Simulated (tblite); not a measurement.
**Geometry relaxation, with input and output: C3H6GeO (part 1 of 2)**

System: C3H6GeO.
Method: IPEA1-xTB, U-SCC, GBSA solvent ether (tblite 0.8.0).

The geometry: force field.

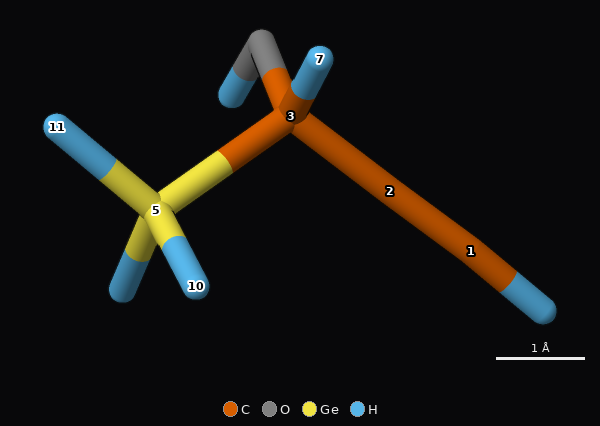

Figure 1. The input geometry (stick view, seen at a tilt; atoms are numbered from 1 in the order of the input). Sticks mark near contacts. Bond lengths as drawn: C–C 1.16 to 1.46 Å, C–Ge 1.96 Å, C–H 1.12 to 1.16 Å, C–O 1.31 Å, Ge–H 1.53 to 1.55 Å and H–O 1.02 Å.

## The input (script.py)
```python
import json
import numpy as np
from ase import Atoms
from ase.units import Bohr
from tblite.ase import TBLite
from ase.units import kcal, mol as mol_
from ase.units import Debye
from ase.optimize import LBFGS

atoms = Atoms(["C", "C", "C", "O", "Ge", "H", "H", "H", "H", "H", "H"], positions=Bohr * np.array([
    [-0.592051, 3.441191, 2.915280],
    [-0.301600, 1.448475, 2.027676],
    [0.117352, -1.067506, 0.952422],
    [-1.813948, -2.594783, 1.268006],
    [1.111159, -0.807858, -2.615570],
    [-1.025365, 5.374759, 3.648305],
    [1.836814, -1.929599, 2.019361],
    [-3.257699, -1.843239, 0.222232],
    [-1.087348, 0.468274, -3.990913],
    [3.511678, 0.867573, -2.791692],
    [1.624598, -3.465191, -3.615802],
]))
start = atoms.get_positions()

atoms.calc = TBLite(
    method="IPEA1-xTB",
    spin_polarization=1.0,
    solvation=("gbsa", "ether", "reference"),
    verbosity=0,
)
opt = LBFGS(atoms, trajectory="opt.traj", logfile="-")
done = opt.run(fmax=0.02, steps=200)
print("converged:", done, "after", opt.nsteps, "steps")
print(f"Energy: {atoms.get_potential_energy() / (kcal / mol_):.6f} kcal/mol")
print(f"Dipole: {np.linalg.norm(atoms.get_dipole_moment()) / Debye:.4f} D")
for a, q in zip(atoms, atoms.get_charges()):
    print(f"{a.symbol}{a.index + 1} {q:+.4f}")
print("Final positions (angstrom):")
for a in atoms:
    print(f"{a.symbol:<2} {a.x:12.6f} {a.y:12.6f} {a.z:12.6f}")
print(f"largest displacement {np.linalg.norm(atoms.positions - start, axis=1).max():.4f} angstrom")
json.dump(dict(energy=atoms.get_potential_energy(), forces=atoms.get_forces().tolist(), dipole=atoms.get_dipole_moment().tolist(), charges=atoms.get_charges().tolist(),
               symbols=atoms.get_chemical_symbols(), start=start.tolist(), final=atoms.positions.tolist(), success=bool(done)), open("results.json", "w"))
```

Machine: 1 thread of Arm Neoverse N1, 24 GiB of memory available, shared host.

Command:
```bash
python script.py
```

## What the program printed
```
Step     Time          Energy          fmax
LBFGS:    0 17:50:21     -474.653768        8.330976
LBFGS:    1 17:50:21     -473.672769       18.741529
LBFGS:    2 17:50:21     -475.223081        2.480753
LBFGS:    3 17:50:21     -475.293326        1.777779
LBFGS:    4 17:50:21     -475.340508        0.431992
LBFGS:    5 17:50:21     -475.364720        0.452775
LBFGS:    6 17:50:21     -475.394774        0.640253
LBFGS:    7 17:50:21     -475.415143        0.396284
LBFGS:    8 17:50:21     -475.424989        0.311527
LBFGS:    9 17:50:21     -475.434418        0.316895
LBFGS:   10 17:50:21     -475.442841        0.325317
LBFGS:   11 17:50:21     -475.447918        0.215961
LBFGS:   12 17:50:21     -475.451057        0.131076
LBFGS:   13 17:50:21     -475.453888        0.165576
LBFGS:   14 17:50:21     -475.456914        0.193366
LBFGS:   15 17:50:21     -475.459901        0.172997
LBFGS:   16 17:50:21     -475.463059        0.231504
LBFGS:   17 17:50:21     -475.466263        0.304342
LBFGS:   18 17:50:21     -475.469348        0.265694
LBFGS:   19 17:50:21     -475.471730        0.152929
LBFGS:   20 17:50:21     -475.473860        0.127701
LBFGS:   21 17:50:21     -475.477656        0.193917
LBFGS:   22 17:50:21     -475.484099        0.411741
LBFGS:   23 17:50:21     -475.493925        0.382824
LBFGS:   24 17:50:21     -475.499552        0.937348
LBFGS:   25 17:50:21     -475.504626        0.988025
LBFGS:   26 17:50:21     -475.520821        0.420777
LBFGS:   27 17:50:21     -475.512501        1.762210
LBFGS:   28 17:50:21     -475.538189        0.524909
LBFGS:   29 17:50:21     -475.551057        0.426071
LBFGS:   30 17:50:21     -475.519532        3.007467
LBFGS:   31 17:50:21     -475.579312        0.495975
LBFGS:   32 17:50:21     -475.597999        0.351825
LBFGS:   33 17:50:21     -475.500684        3.592961
LBFGS:   34 17:50:21     -475.613949        0.367617
LBFGS:   35 17:50:21     -475.624540        0.453770
LBFGS:   36 17:50:21     -475.546436        3.372938
LBFGS:   37 17:50:21     -475.643762        0.506213
LBFGS:   38 17:50:21     -475.654736        0.592189
LBFGS:   39 17:50:21     -475.650493        2.267908
LBFGS:   40 17:50:22     -475.683375        0.641779
LBFGS:   41 17:50:22     -475.693959        0.622133
LBFGS:   42 17:50:22     -475.718647        1.111763
LBFGS:   43 17:50:22     -475.730442        0.338960
LBFGS:   44 17:50:22     -475.737273        0.206212
LBFGS:   45 17:50:22     -475.744462        0.223475
LBFGS:   46 17:50:22     -475.751781        0.224951
LBFGS:   47 17:50:22     -475.759963        0.213215
LBFGS:   48 17:50:22     -475.764900        0.190995
LBFGS:   49 17:50:22     -475.767965        0.378634
LBFGS:   50 17:50:22     -475.770863        0.167106
LBFGS:   51 17:50:22     -475.773895        0.164559
LBFGS:   52 17:50:22     -475.776353        0.167097
LBFGS:   53 17:50:22     -475.779132        0.132324
LBFGS:   54 17:50:22     -475.781132        0.137225
LBFGS:   55 17:50:22     -475.782482        0.183797
LBFGS:   56 17:50:22     -475.783519        0.204163
LBFGS:   57 17:50:22     -475.784802        0.193040
LBFGS:   58 17:50:22     -475.786279        0.139655
LBFGS:   59 17:50:22     -475.787343        0.068555
LBFGS:   60 17:50:22     -475.787794        0.041567
LBFGS:   61 17:50:22     -475.788012        0.042394
LBFGS:   62 17:50:22     -475.788190        0.030469
LBFGS:   63 17:50:22     -475.788303        0.026216
LBFGS:   64 17:50:22     -475.788374        0.025966
LBFGS:   65 17:50:22     -475.788439        0.024308
LBFGS:   66 17:50:22     -475.788525        0.019632
converged: True after 66 steps
Energy: -10971.944129 kcal/mol
Dipole: 4.4709 D
C1 -0.0366
C2 +0.0035
C3 +0.1027
O4 -0.2914
Ge5 -0.3721
H6 +0.1137
H7 +0.1048
H8 +0.2593
H9 +0.0318
H10 +0.0434
H11 +0.0408
Final positions (angstrom):
C     -0.333090     1.936311     1.335635
C     -0.195828     0.782699     1.012761
C      0.015745    -0.565358     0.493748
O     -1.186653    -1.265101     0.204484
Ge     0.696748    -0.357895    -1.344522
H     -0.503552     2.893160     1.751625
H      0.654420    -1.125700     1.193960
H     -1.648929    -1.486329     1.022290
H     -0.304143     0.394831    -2.149291
H      1.974314     0.406842    -1.466644
H      0.896368    -1.670561    -2.033244
largest displacement 1.0417 angstrom
```

## Trajectory as extended XYZ (Å, eV, eV/Å), 20 of the 67 frames kept, from step=0 to step=66
```
11
Properties=species:S:1:pos:R:3:forces:R:3 step=0 energy=-474.65377
C    -0.3133    1.8210    1.5427   -1.4210   7.6834   2.8897
C    -0.1596    0.7665    1.0730    1.0830  -4.7551  -2.2911
C     0.0621   -0.5649    0.5040    5.0855   1.7489   1.0725
O    -0.9599   -1.3731    0.6710   -5.6162  -2.0252  -1.1516
Ge    0.5880   -0.4275   -1.3841    0.4934   0.6649  -0.3329
H    -0.5426    2.8442    1.9306    0.5705  -2.3403  -0.6925
H     0.9720   -1.0211    1.0686   -1.3577   0.6176  -0.6502
H    -1.7239   -0.9754    0.1176    1.4219  -1.2634   1.5368
H    -0.5754    0.2478   -2.1119    0.8900  -0.4917   0.0372
H     1.8583    0.4591   -1.4773   -0.9912  -0.7169  -0.3555
H     0.8597   -1.8337   -1.9134   -0.1581   0.8777  -0.0626
11
Properties=species:S:1:pos:R:3:forces:R:3 step=3 energy=-475.29333
C    -0.3220    1.8623    1.5475   -0.1203   0.3120  -0.1948
C    -0.1470    0.7705    1.0699    0.2512   0.0704   0.0202
C     0.1093   -0.5568    0.5172    0.7649  -0.0331   0.5714
O    -1.0029   -1.4111    0.6625   -1.3777   0.3836  -1.0560
Ge    0.5979   -0.4149   -1.3897    0.0444   0.1161   0.2273
H    -0.5391    2.8277    1.9307    0.0654  -0.2423   0.0539
H     0.9595   -1.0210    1.0704   -0.4881   0.1550  -0.0536
H    -1.7294   -0.9832    0.1274    0.7827  -0.8504   0.9808
H    -0.5497    0.2341   -2.1103    0.4302  -0.2089  -0.0890
H     1.8338    0.4414   -1.4895   -0.2819  -0.2070  -0.3389
H     0.8552   -1.8063   -1.9154   -0.0707   0.5045  -0.1214
11
Properties=species:S:1:pos:R:3:forces:R:3 step=7 energy=-475.41514
C    -0.3323    1.8824    1.5079    0.0348  -0.0363  -0.1058
C    -0.1119    0.7781    1.0794   -0.1650   0.0584   0.1488
C     0.1156   -0.5559    0.5486   -0.1743  -0.1512  -0.0379
O    -1.0102   -1.4241    0.6240    0.2208  -0.1517   0.2217
Ge    0.5999   -0.4037   -1.3430    0.0789   0.0521  -0.0072
H    -0.5362    2.8193    1.9478   -0.0055   0.0992   0.0292
H     0.9289   -1.0328    1.1033    0.0409  -0.1683   0.2717
H    -1.7516   -1.0120    0.1665   -0.2364   0.1501   0.0043
H    -0.4988    0.2112   -2.1289   -0.0943   0.0927  -0.1388
H     1.8143    0.4265   -1.5455    0.2603   0.1950  -0.2264
H     0.8477   -1.7462   -1.9394    0.0397  -0.1401  -0.1596
11
Properties=species:S:1:pos:R:3:forces:R:3 step=10 energy=-475.44284
C    -0.3342    1.8955    1.4836    0.0166   0.0015   0.0776
C    -0.1171    0.7746    1.0959   -0.1786  -0.1542  -0.0076
C     0.1088   -0.5687    0.5661    0.1260   0.0154   0.0688
O    -1.0079   -1.4396    0.6233   -0.2408   0.1103  -0.0659
Ge    0.6137   -0.3920   -1.3316    0.1142   0.0214  -0.2056
H    -0.5341    2.8229    1.9547    0.0359  -0.0556  -0.1335
H     0.9126   -1.0533    1.1447   -0.1472   0.0374  -0.0186
H    -1.7731   -1.0157    0.1962    0.2152  -0.0524   0.2382
H    -0.4837    0.2108   -2.1494    0.0496   0.0260   0.0926
H     1.8314    0.4400   -1.5962   -0.0188   0.0097  -0.0531
H     0.8489   -1.7316   -1.9666    0.0278   0.0408   0.0069
11
Properties=species:S:1:pos:R:3:forces:R:3 step=14 energy=-475.45691
C    -0.3306    1.8872    1.4820   -0.0134  -0.0357   0.0238
C    -0.1477    0.7581    1.1026    0.0432   0.0082  -0.0831
C     0.1077   -0.5741    0.5691   -0.0848  -0.0462  -0.0600
O    -1.0093   -1.4446    0.6245    0.1108  -0.1185  -0.0818
Ge    0.6334   -0.3857   -1.3416   -0.0333  -0.0191   0.1506
H    -0.5281    2.8210    1.9350   -0.0029   0.0476  -0.0409
H     0.8901   -1.0603    1.1658    0.0926   0.0136  -0.0035
H    -1.7766   -1.0062    0.2365   -0.1496   0.1132   0.0468
H    -0.4713    0.2186   -2.1431   -0.0199   0.0481   0.0483
H     1.8407    0.4510   -1.6297    0.0105   0.0092   0.0089
H     0.8571   -1.7222   -1.9804    0.0468  -0.0203  -0.0091
11
Properties=species:S:1:pos:R:3:forces:R:3 step=17 energy=-475.46626
C    -0.3309    1.8721    1.4857   -0.0279   0.0702  -0.0467
C    -0.1642    0.7464    1.0912    0.0331   0.0526  -0.0139
C     0.1011   -0.5836    0.5666    0.0839  -0.0851   0.1363
O    -1.0058   -1.4616    0.5970   -0.2407   0.0203  -0.1851
Ge    0.6448   -0.3844   -1.3267    0.0146   0.0135  -0.1360
H    -0.5220    2.8218    1.9067   -0.0136   0.0295   0.0201
H     0.8807   -1.0587    1.1760    0.0867  -0.0258  -0.0039
H    -1.7940   -0.9867    0.2903    0.0717  -0.0803   0.1354
H    -0.4571    0.2305   -2.1226   -0.0864   0.0345   0.0119
H     1.8409    0.4553   -1.6534    0.0571   0.0272   0.0829
H     0.8719   -1.7082   -1.9900    0.0215  -0.0566  -0.0010
11
Properties=species:S:1:pos:R:3:forces:R:3 step=21 energy=-475.47766
C    -0.3364    1.8664    1.4735    0.0057  -0.0270  -0.1107
C    -0.1737    0.7383    1.0798    0.0351  -0.0346   0.0619
C     0.1023   -0.6001    0.5711    0.0089   0.0820  -0.1755
O    -1.0144   -1.4784    0.5452    0.0955   0.1328  -0.0196
Ge    0.6570   -0.3814   -1.3322   -0.0133   0.0083   0.0756
H    -0.5191    2.8260    1.8797   -0.0179  -0.0636  -0.0028
H     0.8834   -1.0683    1.1878   -0.1379  -0.0377  -0.0329
H    -1.8177   -0.9692    0.3666    0.0606  -0.0370   0.1085
H    -0.4612    0.2490   -2.0958   -0.0079  -0.0374   0.0095
H     1.8536    0.4652   -1.6550   -0.0037  -0.0153   0.0858
H     0.8916   -1.7045   -1.9999   -0.0252   0.0295   0.0002
11
Properties=species:S:1:pos:R:3:forces:R:3 step=24 energy=-475.49955
C    -0.3524    1.8638    1.3984    0.0945  -0.0768   0.0428
C    -0.1677    0.7156    1.0767    0.0366   0.0575  -0.1088
C     0.1187   -0.6099    0.5497   -0.0819  -0.1284  -0.0220
O    -1.0203   -1.4662    0.4167   -0.6488   0.5111   0.0677
Ge    0.6767   -0.3704   -1.3448   -0.0143   0.0260   0.2710
H    -0.5209    2.8135    1.8325   -0.0814  -0.0226  -0.0384
H     0.8533   -1.1091    1.2042   -0.1611   0.0731  -0.1312
H    -1.8484   -0.9601    0.5607    0.8175  -0.4564   0.0459
H    -0.4768    0.2718   -2.0376    0.0746  -0.0397  -0.0709
H     1.8806    0.4787   -1.6170    0.0236   0.0338  -0.0198
H     0.9226   -1.6848   -2.0189   -0.0592   0.0225  -0.0362
11
Properties=species:S:1:pos:R:3:forces:R:3 step=28 energy=-475.53819
C    -0.3513    1.8616    1.3606    0.0588   0.0479   0.1395
C    -0.1580    0.7083    1.0674   -0.0195  -0.0110  -0.1598
C     0.1123   -0.6188    0.5425    0.0966  -0.0890   0.0491
O    -1.0367   -1.4429    0.3621   -0.4501   0.2693  -0.0198
Ge    0.6895   -0.3612   -1.3323   -0.0242   0.0035   0.0074
H    -0.5311    2.8019    1.8081   -0.0695   0.0584  -0.0370
H     0.8206   -1.1312    1.2086   -0.0089   0.0086  -0.0107
H    -1.8318   -0.9729    0.6615    0.3372  -0.3100   0.0869
H    -0.4716    0.2752   -2.0210    0.1222  -0.0083  -0.0502
H     1.8950    0.4876   -1.6033   -0.0056   0.0123   0.0058
H     0.9283   -1.6647   -2.0335   -0.0371   0.0185  -0.0113
11
Properties=species:S:1:pos:R:3:forces:R:3 step=31 energy=-475.57931
C    -0.3432    1.8592    1.3353    0.0000   0.0340   0.1230
C    -0.1517    0.7044    1.0458    0.0080   0.0039  -0.0719
C     0.1065   -0.6328    0.5369    0.0682   0.0707  -0.0357
O    -1.0669   -1.4102    0.3162    0.1894   0.0069  -0.3184
Ge    0.7034   -0.3528   -1.3236   -0.0110  -0.0569  -0.0832
H    -0.5483    2.7958    1.7794   -0.0232   0.0742  -0.0346
H     0.7896   -1.1565    1.2150    0.0340  -0.0482   0.0857
H    -1.8066   -0.9976    0.7620   -0.3143  -0.0853   0.3740
H    -0.4577    0.2796   -2.0104    0.0820   0.0685  -0.0621
H     1.9098    0.4983   -1.5871   -0.0473  -0.0380   0.0486
H     0.9305   -1.6445   -2.0486    0.0142  -0.0297  -0.0255
```

Cost: the tblite run behind this (11 atoms in its input) needed 1.9 s (wall time) on one thread of Arm Neoverse N1. The machine was shared with other jobs, which can slow a run.
